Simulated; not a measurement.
# STM images of C₅H₅N on 2H-MoS₂, top site

Constant-current images of C₅H₅N on 2H-MoS₂, top site, simulated with PBE-D3(BJ), 6 × 6 k-points in the plane, at a sample bias of −1 V and +1.5 V. Heights count from the topmost atom.

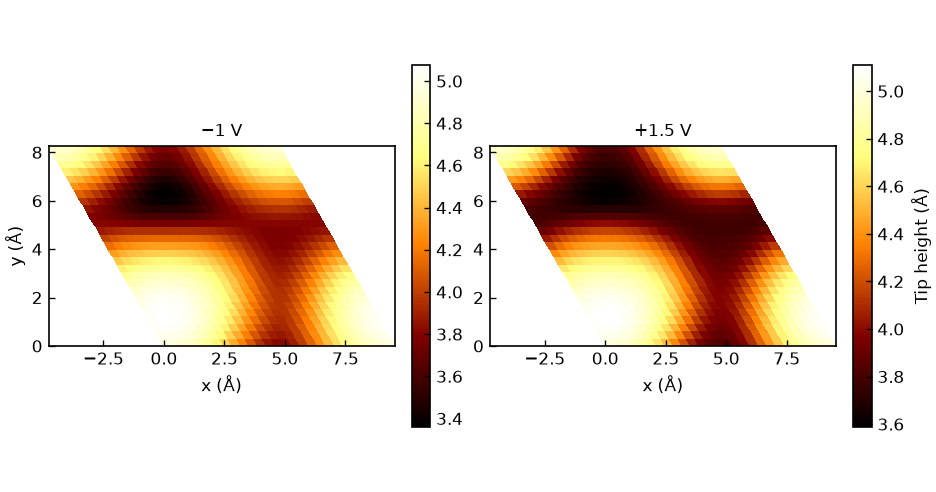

At −1 V, where electrons tunnel out of filled states of the sample, the tip stands highest 0.8 Å beside a C atom of the outermost layer, and its height varies by 1.71 Å. At +1.5 V, where electrons tunnel into empty states of the sample, the tip stands highest 0.8 Å beside a C atom of the outermost layer, and its height varies by 1.52 Å. Both polarities show the maximum at the same kind of site. The images rest on the density of states at the tip's centre (Tersoff–Hamann), without a real tip's shape or forces.

Cost of the run (SCF and DOS, PBE-D3(BJ), Mo9H5C5S18N, 38 atoms, k-mesh 6×6×1, cutoff 600 eV): 10 min of wall time on 4 threads of Arm Neoverse V1, shared host.
